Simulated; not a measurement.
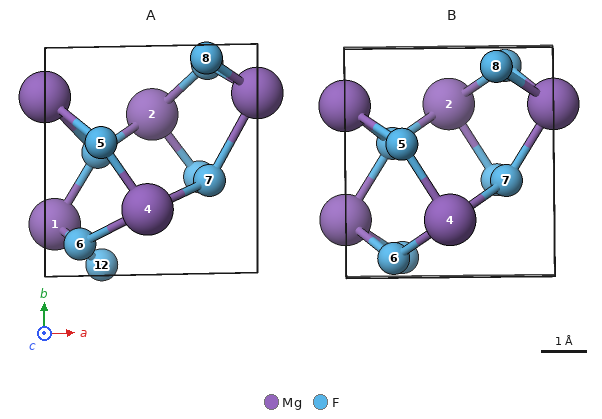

Two geometries of a crystal of MgF$_{2}$ (a generated structure, set up in P1) (coarse preliminary run), drawn at one scale. One is the start of a relaxation, the other its converged end. Style: ball-and-stick. Shown: the cell of the calculation, along the c axis.

All numbers below come from DFT PBE, scalar-relativistic, plane waves, PAW. Settings: plane-wave cutoff 420 eV; k-point mesh 4 × 4 × 4; occupations gaussian; smearing width 0.1 eV; no spin polarisation; cell and atoms relaxed; force threshold 0.025 eV/Å; at most 60 steps.

### Which geometry has the lower energy?

Structure B is the relaxed one. The atom that moves furthest relative to the cell is an F atom (0.46 Å along [2 −2 1]). Largest moves by element: F 0.46 Å, Mg 0.28 Å. The volume changes by −2.2 %, with a 4.750 → 4.663 Å (−1.8 %), b 5.111 → 5.123 Å (+0.2 %), c 5.682 → 5.644 Å (−0.7 %), α 89.2° → 90.0°, β 90.2° → 90.0°, γ 88.9° → 90.0°. Near-neighbour distances that change, for instance: F–Mg 2.481 → 2.060 Å, F–Mg 1.667 → 2.060 Å, F–Mg 2.365 → 2.060 Å, F–Mg 2.260 → 1.996 Å. Bond angles that change, for instance: F–Mg–F 149.6° → 170.8°, F–Mg–F 67.1° → 83.1°, F–Mg–F 111.0° → 95.8°. The space group (tolerance 0.01 Å) goes from P1 (No. 1) to Pbcn (No. 60). Over 5 accepted moves (7 points after the start) the energy falls by 2.798 eV per cell of the calculation. Largest force component: 5.1 eV/Å at the start, 0.0013 eV/Å at the end. Pressure: 6.29 GPa at the start and −0.01 GPa at the end. At 2 points the geometry stayed and the basis and grid were re-selected for the new cell (energy shift of 8.7 meV per cell of the calculation at most each time).

Time and hardware: the PBE cell relaxation behind this (12 atoms in its input) took 4.3 min (wall time) on one thread of Arm Neoverse V1, with a peak memory of 0.46 GiB. The command was `dft run input.yaml --threads 1 --pin off --max-ram 2560MiB --backend cpu --events-out ev --progress --plain --runs-dir out`. The host was shared, so the time is rough. The program was a development build.
